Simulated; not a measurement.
## Electronic structure of C2H4FLi in real space

The calculation's input:

```
crystal:
  periodic: [false, false, false]
  atoms:
    - {symbol: C, position_ang: [0.207225, 0.312289, 0.437412]}
    - {symbol: C, position_ang: [-0.128414, 0.386825, -0.854711]}
    - {symbol: F, position_ang: [0.469297, -3.285581, -0.525459]}
    - {symbol: Li, position_ang: [0.841565, -1.784186, -0.539107]}
    - {symbol: H, position_ang: [-0.985299, -0.166864, -1.256659]}
    - {symbol: H, position_ang: [1.047105, 0.882780, 0.846919]}
    - {symbol: H, position_ang: [-0.362092, -0.305311, 1.142274]}
    - {symbol: H, position_ang: [0.422854, 1.021449, -1.556079]}
basis:
  gaussian:
    orbitals: def2-TZVPD
hamiltonian:
  xc: pbe0
output: {forces: true, orbitals: {seedname: orbitals}}
```

Command:

```sh
dft run input.yaml --threads 1 --pin off --max-ram 2610MiB --events-out events.jsonl --progress --plain --runs-dir runs
```

Geometry: PBE0-D3(BJ)/def2-SVP.

Theory: isolated molecule in a Gaussian basis; Kohn-Sham density functional theory, functional PBE0.

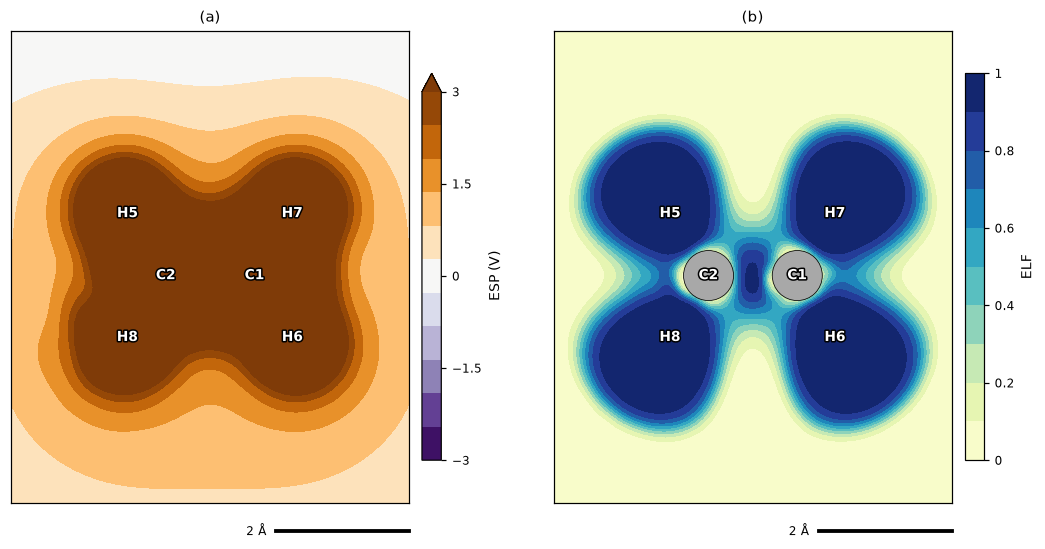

Figure 1. (a) molecular electrostatic potential; (b) electron localisation function on the plane of atoms H6, C1 and H7. Grey discs cover the atomic cores in the ELF map.

### Read the bonding off the picture.

The plane passes through C and H nuclei.
C–C (1.34 Å): the ELF peaks at about 0.95 between the atoms; a multiple bond.
C–H (1.09 Å): the ELF climbs to about 1 towards the hydrogen, as it does in any bond to H; an ordinary covalent bond to hydrogen.
The potential has no marked negative region in this plane.

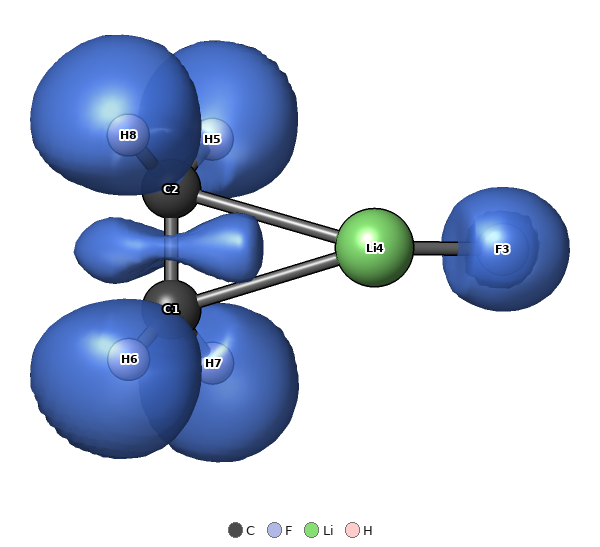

Figure 2. Isosurface of the electron localisation function at 0.8 (blue), seen across its widest extent. Core shells and regions of very low density are left out.

### What do the ELF domains correspond to?

The ELF exceeds this value in one region between bonded C–C atoms (shared pairs), four regions around hydrogen nuclei and one region wrapped around F (its valence shell). Along the contacts the grid gives the following. Li–F (1.55 Å): the ELF peaks at about 0.85 in the valence shell of F, 0.6 Å from its nucleus, and is about 0.40 at the midpoint: a largely ionic contact.

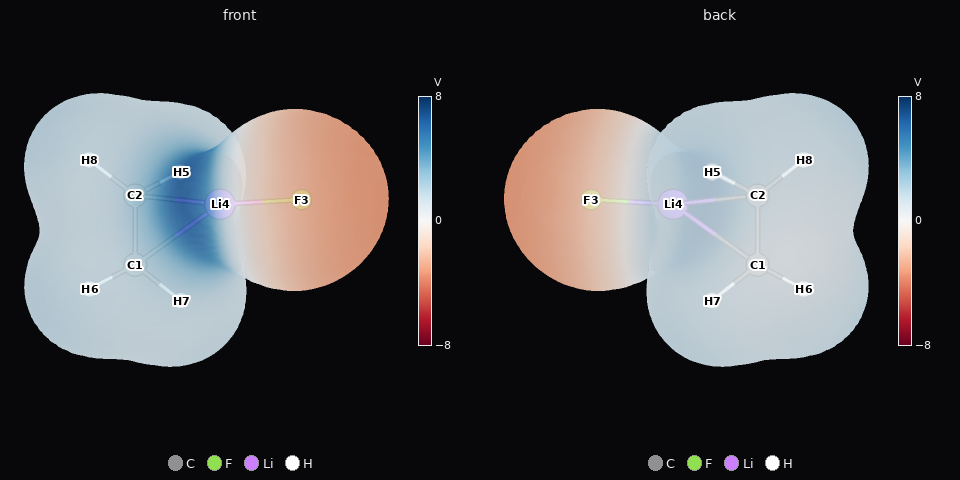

Figure 3. The molecular electrostatic potential painted on the density surface at 0.002 e/bohr³, seen from the front and from behind; the colour scale runs from red (negative) to blue (positive).

### Where is the surface potential most negative and most positive?

The most negative region (about −3.2 V, or −74 kcal/mol for a unit charge) lies over F3, the most positive (about +6.5 V, or +150 kcal/mol for a unit charge) over Li4.

### What dipole moment does the calculation give?

Its dipole moment is 6.87 D.

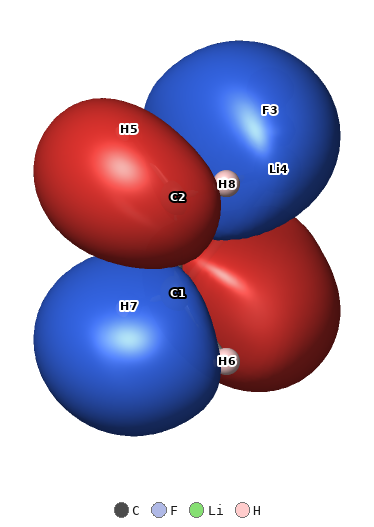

Figure 4. The LUMO at ±0.08 Å⁻³ᐟ² (blue and red are the two phases), seen at an oblique angle.

### Describe this orbital and give its energy.

It lies mainly on C1 (about 35 %) and C2 (about 35 %); π-antibonding (π*) across C1–C2. Its energy is −1.72 eV.

Run time: the run behind this (8 atoms in its input) needed 8.7 s of wall time on one thread of Arm Neoverse N1. The host was shared, so the time is rough. The program was a development build.
